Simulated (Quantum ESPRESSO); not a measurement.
# Complex bands of SiC (zinc blende type) under compression and tension, part 2 of 4

Wanted: energy, gap and decay constants of SiC (zinc blende type) over a range of lattice constants.

Quantum ESPRESSO 7.5; plane-wave DFT, PBE, GBRV ultrasoft pseudopotentials.

So far: The starting structure; Ground state, a = 4.117 Å.

**3. Complex bands with pwcond.x, a = 4.117 Å**

Level of this step: complex band structure by pwcond; plane-wave DFT, PBE, GBRV ultrasoft pseudopotentials (Quantum ESPRESSO).

ikind = 0 solves one period of the crystal for all kz, real and complex, at each energy and k across. ewind and epsproj trim the two-dimensional plane-wave basis; nz1 sets the subslabs.

File a0.cbs.in:

```
&inputcond
  outdir = './out'
  prefixl = 'a0.scf'
  band_file = 'a0.cbs'
  ikind = 0
  ewind = 4.0
  epsproj = 1e-05
  nz1 = 7
  energy0 = 4.5
  denergy = -0.1
/
3
  0.00000000 0.00000000 1.00000000
  0.50000000 0.00000000 1.00000000
  0.50000000 0.50000000 1.00000000
56
```

The run is started by

```sh
> OMP_NUM_THREADS=1 mpirun -n 4 pwcond.x -in a0.cbs.in > a0.cbs.out
```

Log:

```text
[banner, memory and clock lines left out]
Program PWCOND v.7.5 starts

          URL

     ./out/a0.scf.save/

     IMPORTANT: XC functional enforced from input :
     Exchange-correlation= PBE
                           (   1   4   3   4   0   0   0)
     Any further DFT definition will be discarded
     Please, verify this is what you really want

     Reading collected, re-writing distributed wavefunctions

===== INPUT FILE containing the left lead =====

     GEOMETRY:

     lattice parameter (alat)  =       5.5013  a.u.
     the volume                =     235.4557 (a.u.)^3
     the cross section         =      30.2642 (a.u.)^2
     l of the unit cell        =       1.4142 (alat)
     number of atoms/cell      =            4
     number of atomic types    =            2

     crystal axes: (cart. coord. in units of alat)
               a(1) = (  1.0000  0.0000  0.0000 )
               a(2) = (  0.0000  1.0000  0.0000 )
               a(3) = (  0.0000  0.0000  1.4142 )

   Cartesian axes

     site n.     atom                  positions (alat units)
          1        Si     tau(  1)=(  0.0000  0.0000  1.4142  )
          2        C      tau(  2)=(  0.5000  0.0000  0.3536  )
          3        Si     tau(  3)=(  0.5000  0.5000  0.7071  )
          4        C      tau(  4)=(  0.0000  0.5000  1.0607  )

     nr1s                      =           24
     nr2s                      =           24
     nr3s                      =           32
     nr1sx                     =           24
     nr2sx                     =           24
     nr3sx                     =           32
     nr1                       =           25
     nr2                       =           25
     nr3                       =           36
     nr1x                      =           25
     nr2x                      =           25
     nr3x                      =           36

 _______________________________
  Radii of nonlocal spheres:

     type       ibeta     ang. mom.          radius (alat units)
       Si         1         0                    0.3133
       Si         2         0                    0.3133
       Si         3         1                    0.3133
       Si         4         1                    0.3133
       Si         5         2                    0.3133
       Si         6         2                    0.3133
       C          1         0                    0.2395
       C          2         0                    0.2395
       C          3         1                    0.2395
       C          4         1                    0.2395
----- General information -----

----- Complex band structure calculation -----

     nrx                       =           24
     nry                       =           24
     nz1                       =            7

     energy0               =         4.5E+00
     denergy               =        -1.0E-01
     nenergy               =         56
     ecut2d                =         4.0E+01
     ewind                 =         4.0E+00
     epsproj               =         1.0E-05

     number of k_|| points=    3
                       cryst. coord.
        k(    1) = (   0.0000000   0.0000000), wk =   0.3333333
        k(    2) = (   0.5000000   0.0000000), wk =   0.3333333
        k(    3) = (   0.5000000   0.5000000), wk =   0.3333333
----- Information about left lead -----

     nocros                   =           18
     noins                    =           34
     norb                     =           70
     norbf                    =           70
     nrz                      =           32

      iorb      type   ibeta   ang. mom.   m       position (alat)
        1        1       1        0        1   taunew(   1)=(  0.0000  0.0000  0.0000)
        2        1       2        0        1   taunew(   2)=(  0.0000  0.0000  0.0000)
        3        1       3        1        1   taunew(   3)=(  0.0000  0.0000  0.0000)
        4        1       3        1        2   taunew(   4)=(  0.0000  0.0000  0.0000)
        5        1       3        1        3   taunew(   5)=(  0.0000  0.0000  0.0000)
        6        1       4        1        1   taunew(   6)=(  0.0000  0.0000  0.0000)
        7        1       4        1        2   taunew(   7)=(  0.0000  0.0000  0.0000)
        8        1       4        1        3   taunew(   8)=(  0.0000  0.0000  0.0000)
        9        1       5        2        1   taunew(   9)=(  0.0000  0.0000  0.0000)
       10        1       5        2        2   taunew(  10)=(  0.0000  0.0000  0.0000)
       11        1       5        2        3   taunew(  11)=(  0.0000  0.0000  0.0000)
       12        1       5        2        4   taunew(  12)=(  0.0000  0.0000  0.0000)
       13        1       5        2        5   taunew(  13)=(  0.0000  0.0000  0.0000)
       14        1       6        2        1   taunew(  14)=(  0.0000  0.0000  0.0000)
       15        1       6        2        2   taunew(  15)=(  0.0000  0.0000  0.0000)
       16        1       6        2        3   taunew(  16)=(  0.0000  0.0000  0.0000)
       17        1       6        2        4   taunew(  17)=(  0.0000  0.0000  0.0000)
       18        1       6        2        5   taunew(  18)=(  0.0000  0.0000  0.0000)
       19        2       1        0        1   taunew(  19)=(  0.5000  0.0000  0.3536)
       20        2       2        0        1   taunew(  20)=(  0.5000  0.0000  0.3536)
       21        2       3        1        1   taunew(  21)=(  0.5000  0.0000  0.3536)
       22        2       3        1        2   taunew(  22)=(  0.5000  0.0000  0.3536)
       23        2       3        1        3   taunew(  23)=(  0.5000  0.0000  0.3536)
       24        2       4        1        1   taunew(  24)=(  0.5000  0.0000  0.3536)
       25        2       4        1        2   taunew(  25)=(  0.5000  0.0000  0.3536)
       26        2       4        1        3   taunew(  26)=(  0.5000  0.0000  0.3536)
       27        1       1        0        1   taunew(  27)=(  0.5000  0.5000  0.7071)
       28        1       2        0        1   taunew(  28)=(  0.5000  0.5000  0.7071)
       29        1       3        1        1   taunew(  29)=(  0.5000  0.5000  0.7071)
       30        1       3        1        2   taunew(  30)=(  0.5000  0.5000  0.7071)
       31        1       3        1        3   taunew(  31)=(  0.5000  0.5000  0.7071)
       32        1       4        1        1   taunew(  32)=(  0.5000  0.5000  0.7071)
       33        1       4        1        2   taunew(  33)=(  0.5000  0.5000  0.7071)
       34        1       4        1        3   taunew(  34)=(  0.5000  0.5000  0.7071)
       35        1       5        2        1   taunew(  35)=(  0.5000  0.5000  0.7071)
       36        1       5        2        2   taunew(  36)=(  0.5000  0.5000  0.7071)
       37        1       5        2        3   taunew(  37)=(  0.5000  0.5000  0.7071)
       38        1       5        2        4   taunew(  38)=(  0.5000  0.5000  0.7071)
       39        1       5        2        5   taunew(  39)=(  0.5000  0.5000  0.7071)
       40        1       6        2        1   taunew(  40)=(  0.5000  0.5000  0.7071)
       41        1       6        2        2   taunew(  41)=(  0.5000  0.5000  0.7071)
       42        1       6        2        3   taunew(  42)=(  0.5000  0.5000  0.7071)
       43        1       6        2        4   taunew(  43)=(  0.5000  0.5000  0.7071)
       44        1       6        2        5   taunew(  44)=(  0.5000  0.5000  0.7071)
       45        2       1        0        1   taunew(  45)=(  0.0000  0.5000  1.0607)
       46        2       2        0        1   taunew(  46)=(  0.0000  0.5000  1.0607)
       47        2       3        1        1   taunew(  47)=(  0.0000  0.5000  1.0607)
       48        2       3        1        2   taunew(  48)=(  0.0000  0.5000  1.0607)
       49        2       3        1        3   taunew(  49)=(  0.0000  0.5000  1.0607)
       50        2       4        1        1   taunew(  50)=(  0.0000  0.5000  1.0607)
       51        2       4        1        2   taunew(  51)=(  0.0000  0.5000  1.0607)
       52        2       4        1        3   taunew(  52)=(  0.0000  0.5000  1.0607)
       53        1       1        0        1   taunew(  53)=(  0.0000  0.0000  1.4142)
       54        1       2        0        1   taunew(  54)=(  0.0000  0.0000  1.4142)
       55        1       3        1        1   taunew(  55)=(  0.0000  0.0000  1.4142)
       56        1       3        1        2   taunew(  56)=(  0.0000  0.0000  1.4142)
       57        1       3        1        3   taunew(  57)=(  0.0000  0.0000  1.4142)
       58        1       4        1        1   taunew(  58)=(  0.0000  0.0000  1.4142)
       59        1       4        1        2   taunew(  59)=(  0.0000  0.0000  1.4142)
       60        1       4        1        3   taunew(  60)=(  0.0000  0.0000  1.4142)
       61        1       5        2        1   taunew(  61)=(  0.0000  0.0000  1.4142)
       62        1       5        2        2   taunew(  62)=(  0.0000  0.0000  1.4142)
       63        1       5        2        3   taunew(  63)=(  0.0000  0.0000  1.4142)
       64        1       5        2        4   taunew(  64)=(  0.0000  0.0000  1.4142)
       65        1       5        2        5   taunew(  65)=(  0.0000  0.0000  1.4142)
       66        1       6        2        1   taunew(  66)=(  0.0000  0.0000  1.4142)
       67        1       6        2        2   taunew(  67)=(  0.0000  0.0000  1.4142)
       68        1       6        2        3   taunew(  68)=(  0.0000  0.0000  1.4142)
       69        1       6        2        4   taunew(  69)=(  0.0000  0.0000  1.4142)
       70        1       6        2        5   taunew(  70)=(  0.0000  0.0000  1.4142)
    k slab    z(k)  z(k+1)     crossing(iorb=1,norb)
    1   0.0000 0.0442 0.0442   1111111111111111110000000000000000000000000000000000000000000000000000
    2   0.0442 0.0884 0.0442   1111111111111111110000000000000000000000000000000000000000000000000000
    3   0.0884 0.1326 0.0442   1111111111111111111111111100000000000000000000000000000000000000000000
    4   0.1326 0.1768 0.0442   1111111111111111111111111100000000000000000000000000000000000000000000
    5   0.1768 0.2210 0.0442   1111111111111111111111111100000000000000000000000000000000000000000000
    6   0.2210 0.2652 0.0442   1111111111111111111111111100000000000000000000000000000000000000000000
    7   0.2652 0.3094 0.0442   1111111111111111111111111100000000000000000000000000000000000000000000
    8   0.3094 0.3536 0.0442   1111111111111111111111111100000000000000000000000000000000000000000000
    9   0.3536 0.3977 0.0442   0000000000000000001111111111111111111111111100000000000000000000000000
   10   0.3977 0.4419 0.0442   0000000000000000001111111111111111111111111100000000000000000000000000
   11   0.4419 0.4861 0.0442   0000000000000000001111111111111111111111111100000000000000000000000000
   12   0.4861 0.5303 0.0442   0000000000000000001111111111111111111111111100000000000000000000000000
   13   0.5303 0.5745 0.0442   0000000000000000001111111111111111111111111100000000000000000000000000
   14   0.5745 0.6187 0.0442   0000000000000000001111111111111111111111111100000000000000000000000000
   15   0.6187 0.6629 0.0442   0000000000000000000000000011111111111111111100000000000000000000000000
   16   0.6629 0.7071 0.0442   0000000000000000000000000011111111111111111100000000000000000000000000
   17   0.7071 0.7513 0.0442   0000000000000000000000000011111111111111111100000000000000000000000000
   18   0.7513 0.7955 0.0442   0000000000000000000000000011111111111111111100000000000000000000000000
   19   0.7955 0.8397 0.0442   0000000000000000000000000011111111111111111111111111000000000000000000
   20   0.8397 0.8839 0.0442   0000000000000000000000000011111111111111111111111111000000000000000000
   21   0.8839 0.9281 0.0442   0000000000000000000000000011111111111111111111111111000000000000000000
   22   0.9281 0.9723 0.0442   0000000000000000000000000011111111111111111111111111000000000000000000
   23   0.9723 1.0165 0.0442   0000000000000000000000000011111111111111111111111111000000000000000000
   24   1.0165 1.0607 0.0442   0000000000000000000000000011111111111111111111111111000000000000000000
   25   1.0607 1.1049 0.0442   0000000000000000000000000000000000000000000011111111111111111111111111
   26   1.1049 1.1490 0.0442   0000000000000000000000000000000000000000000011111111111111111111111111
   27   1.1490 1.1932 0.0442   0000000000000000000000000000000000000000000011111111111111111111111111
   28   1.1932 1.2374 0.0442   0000000000000000000000000000000000000000000011111111111111111111111111
   29   1.2374 1.2816 0.0442   0000000000000000000000000000000000000000000011111111111111111111111111
   30   1.2816 1.3258 0.0442   0000000000000000000000000000000000000000000011111111111111111111111111
   31   1.3258 1.3700 0.0442   0000000000000000000000000000000000000000000000000000111111111111111111
   32   1.3700 1.4142 0.0442   0000000000000000000000000000000000000000000000000000111111111111111111
 ngper, shell number =           97          16
 ngper, n2d =           97          83
---  E-Ef =    4.5000000  k =    0.0000000   0.0000000
---  ie =          1  ik =          1
 Nchannels of the left tip =            1
 Right moving states:
   k1(2pi/a)   k2(2pi/a)   E-Ef (eV)
   0.4916263   0.0000000   4.5000000
 Left moving states:
   k1(2pi/a)   k2(2pi/a)   E-Ef (eV)
  -0.4916261   0.0000000   4.5000000

---  E-Ef =    4.4000000  k =    0.0000000   0.0000000
---  ie =          2  ik =          1
 Nchannels of the left tip =            1
 Right moving states:
   k1(2pi/a)   k2(2pi/a)   E-Ef (eV)
   0.4833226   0.0000000   4.4000000
 Left moving states:
   k1(2pi/a)   k2(2pi/a)   E-Ef (eV)
  -0.4833224   0.0000000   4.4000000
[... further energies and points left out ...]
---  E-Ef =   -0.9000000  k =    0.5000000   0.5000000
---  ie =         55  ik =          3
 Nchannels of the left tip =            0
 Right moving states:
   k1(2pi/a)   k2(2pi/a)   E-Ef (eV)
 Left moving states:
   k1(2pi/a)   k2(2pi/a)   E-Ef (eV)

---  E-Ef =   -1.0000000  k =    0.5000000   0.5000000
---  ie =         56  ik =          3
 Nchannels of the left tip =            0
 Right moving states:
   k1(2pi/a)   k2(2pi/a)   E-Ef (eV)
 Left moving states:
   k1(2pi/a)   k2(2pi/a)   E-Ef (eV)

Note: The following floating-point exceptions are signalling: IEEE_UNDERFLOW_FLAG IEEE_DENORMAL
Note: The following floating-point exceptions are signalling: IEEE_UNDERFLOW_FLAG IEEE_DENORMAL
Note: The following floating-point exceptions are signalling: IEEE_UNDERFLOW_FLAG IEEE_DENORMAL
Note: The following floating-point exceptions are signalling: IEEE_UNDERFLOW_FLAG IEEE_DENORMAL
```

Wall time 63 s (4 MPI ranks of Intel Xeon at 2.70GHz, shared host); peak memory 0.24 GiB; 4.2 min of CPU time.

Numbers from this step:

| Property | Result |
| --- | --- |
| peak of the smallest κ at the zone centre | 0.275 Å⁻¹ |
| energy of the peak at the zone centre | 0.7 eV |

K across = (0, 0) in the cell's reciprocal vectors; values within 0.0025 1/Å of each other count once, columns are sorted by size at each energy, a dash where no further value was kept. The Im kz of the slowest decaying states by energy, zero at the highest filled level of the SCF mesh:

```csv
energy (eV),decay 1 (Å⁻¹),decay 2 (Å⁻¹),decay 3 (Å⁻¹)
-1.0000,0.625,1.29,2.12
-0.8000,0.594,1.27,2.11
-0.5000,0.544,1.24,2.09
-0.3000,0.509,1.21,2.08
0.0000,0.021,0.025,0.453
0.2000,0.154,0.174,0.177
0.5000,0.236,0.267,0.343
0.7000,0.275,0.289,0.31
1.0000,0.181,0.32,0.359
1.2000,0.345,0.385,1.03
1.5000,0.376,0.417,0.991
1.7000,0.393,0.434,0.963
2.0000,0.415,0.456,0.919
2.2000,0.427,0.468,0.888
2.5000,0.442,0.483,0.839
2.7000,0.45,0.491,0.805
3.0000,0.46,0.5,0.751
3.2000,0.465,0.504,0.712
3.5000,0.47,0.508,0.649
3.7000,0.472,0.51,0.604
4.0000,0.473,0.51,0.528
4.2000,0.47,0.473,0.509
4.5000,0.368,0.47,0.505
```

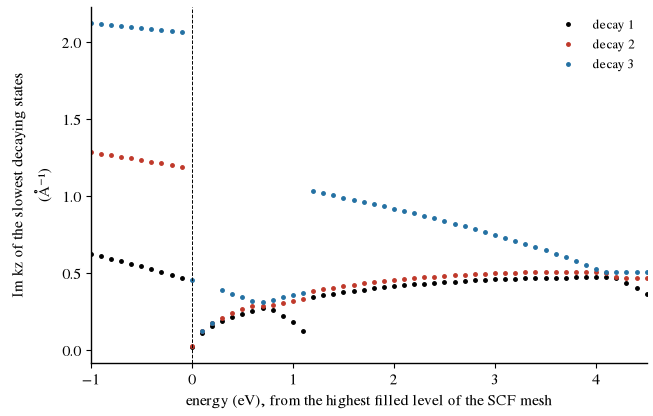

Im kz of the slowest decaying states against energy.

K across = (1/2, 0) in the cell's reciprocal vectors; values within 0.0025 1/Å of each other count once, columns are sorted by size at each energy, a dash where no further value was kept. Im kz of the slowest decaying states against energy, zero at the highest filled level of the SCF mesh:

```csv
energy (eV),decay 1 (Å⁻¹),decay 2 (Å⁻¹),decay 3 (Å⁻¹)
-1.000,0.083,0.317,0.322
-0.500,0.212,0.639,1.35
0.000,0.28,0.736,1.30
0.500,0.328,0.782,1.24
1.000,0.364,0.804,1.18
1.500,0.392,0.811,1.11
2.000,0.412,0.807,1.05
2.500,0.427,0.796,0.975
3.000,0.436,0.777,0.9
3.500,0.439,0.753,0.82
4.000,0.435,0.723,0.733
4.500,0.425,0.637,0.688
```

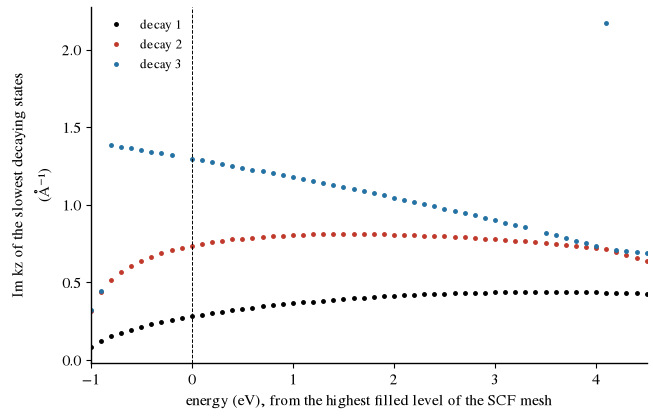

Im kz of the slowest decaying states, plotted against energy.

K across = (1/2, 1/2) in the cell's reciprocal vectors; values within 0.0025 1/Å of each other count once, columns are sorted by size at each energy, a dash where no further value was kept. Im kz of the slowest decaying states against energy, zero at the highest filled level of the SCF mesh:

```csv
energy (eV),decay 1 (Å⁻¹),decay 2 (Å⁻¹),decay 3 (Å⁻¹)
-1.0000,0.276,0.395,2.35
-0.8000,0.271,0.401,2.34
-0.5000,0.26,0.407,2.32
-0.3000,0.25,0.41,2.31
0.0000,0.232,0.413,2.29
0.2000,0.216,0.414,2.28
0.5000,0.186,0.413,2.26
0.7000,0.16,0.411,2.25
1.0000,0.103,0.407,2.23
1.2000,0.403,2.21,2.45
1.5000,0.396,2.19,2.44
1.7000,0.39,2.18,2.43
2.0000,0.38,2.16,2.41
2.2000,0.371,2.15,2.40
2.5000,0.357,2.13,2.39
2.7000,0.347,2.12,2.38
3.0000,0.329,2.10,2.37
3.2000,0.315,2.08,2.36
3.5000,0.292,2.06,2.34
3.7000,0.274,2.05,2.33
4.0000,0.243,2.03,2.32
4.2000,0.218,2.01,2.31
4.5000,0.173,1.99,2.29
```

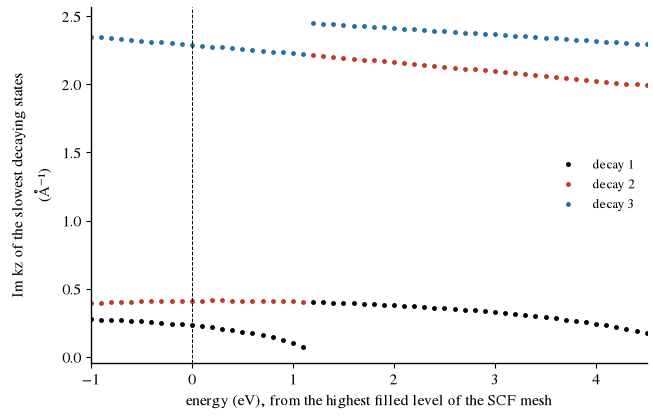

Im kz of the slowest decaying states against energy.

**4. Self-consistent run, a = 4.183 Å**

File a1.scf.in:

```
&control
  prefix = 'a1.scf'
  outdir = './out'
  pseudo_dir = './pseudo'
  calculation = 'scf'
  tprnfor = .true.
/
&system
  ibrav = 0
  nat = 4
  ntyp = 2
  ecutwfc = 40
  ecutrho = 200
  occupations = 'fixed'
  nbnd = 12
/
&electrons
  conv_thr = 1e-09
  mixing_beta = 0.6
  electron_maxstep = 120
/
ATOMIC_SPECIES
  Si  28.0850  si_pbe_v1.uspp.F.UPF
  C   12.0110  c_pbe_v1.2.uspp.F.UPF
CELL_PARAMETERS angstrom
  2.95782766570333 0.00000000000000 0.00000000000000
  0.00000000000000 2.95782766570333 0.00000000000000
  0.00000000000000 0.00000000000000 4.18300000000000
ATOMIC_POSITIONS crystal
  Si  0.000000000000 0.000000000000 0.000000000000
  C   0.500000000000 0.000000000000 0.250000000000
  Si  0.500000000000 0.500000000000 0.500000000000
  C   0.000000000000 0.500000000000 0.750000000000
K_POINTS automatic
  8 8 6 0 0 0
```

The run is started by

```sh
> OMP_NUM_THREADS=1 mpirun -n 4 pw.x -nk 4 -in a1.scf.in > a1.scf.out
```

Log:

```text
[banner, memory and clock lines left out]
Program PWSCF v.7.5 starts
[...]
Message from routine setup:
[...]
number of electrons       =        16.00
     number of Kohn-Sham states=           12
     kinetic-energy cutoff     =      40.0000  Ry
     charge density cutoff     =     200.0000  Ry
[...]
number of k points=    60
[...]
Dense  grid:    11835 G-vectors     FFT dimensions: (  25,  25,  36)
[...]
Starting wfcs are   16 randomized atomic wfcs
[...]
estimated scf accuracy    <       0.97828704 Ry
[...]
estimated scf accuracy    <       0.09355159 Ry
[...]
estimated scf accuracy    <       0.00474233 Ry
[...]
estimated scf accuracy    <       0.00156550 Ry
[...]
estimated scf accuracy    <       0.00005934 Ry
[...]
estimated scf accuracy    <       0.00000005 Ry
[...]
estimated scf accuracy    <       0.00000021 Ry
[...]
estimated scf accuracy    <       0.00000001 Ry
[...]
highest occupied, lowest unoccupied level (ev):    11.0687   12.3161
!    total energy              =     -42.19237879 Ry
     estimated scf accuracy    <          4.8E-10 Ry
[...]
one-electron contribution =      13.55608972 Ry
     hartree contribution      =       4.49388917 Ry
     xc contribution           =     -16.62855683 Ry
     ewald contribution        =     -43.61380086 Ry
     convergence has been achieved in   9 iterations
[...]
Total force =     0.000003     Total SCF correction =     0.000000
[...]
```

Wall time 7.6 s (4 MPI ranks); peak memory 0.27 GiB.

Read from the output:

- free energy: -574.0566 eV
- valence top, on the run's zero: 11.07 eV
- conduction bottom, on the run's zero: 12.32 eV
- gap by band count: 1.247 eV

(Continued in part 3 of 4.)

[Logs are printed without paths, hosts, clocks, repeated set-up lines and the standing remarks that a program may print on its own settings, such as how far it seeks lower states.]

[Hosts, paths, dates, database ids (printed as entryN), source tags and the programs' standing remarks are cut or masked in the printed files.]

[Maps of the electrostatic potential energy from the unnamed code leave out the sawtooth potential of an applied field or a dipole correction, so their vacuum need not be flat; planar profiles and work functions include it.]
